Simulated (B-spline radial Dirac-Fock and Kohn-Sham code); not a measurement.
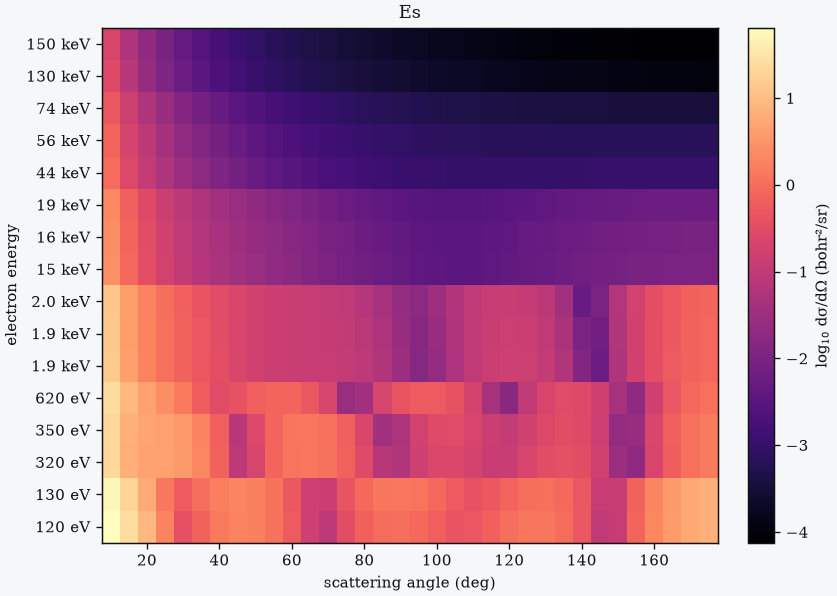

A map of the differential cross section for elastic electron scattering over angle and energy (one row an energy, not to scale). System: the einsteinium atom. Method: Dirac partial waves in the static Dirac–Fock field with Furness–McCarthy exchange, no polarisation or absorption (computed with a radial B-spline solver).

### At which energies and angles does the cross section have minima?

The deepest dip lies at 2.03 keV and 140° (0.0054 bohr²/sr). Marked minima (at least 40 % below the values at larger angles) show at 120 eV (30°, 70°, 105° and 145°); 130 eV (30°, 70°, 110° and 145°); 320 eV (45°, 90°, 115° and 155°); 350 eV (45°, 85°, 120° and 150°); 620 eV (40°, 75°, 120° and 155°), and at further energies up to 19 keV; above that any minima are shallower. At 90° the cross section goes from 1.0 bohr²/sr at 120 eV to 2.1 × 10⁻⁴ at 150 keV. The model is rough under about 200 eV.
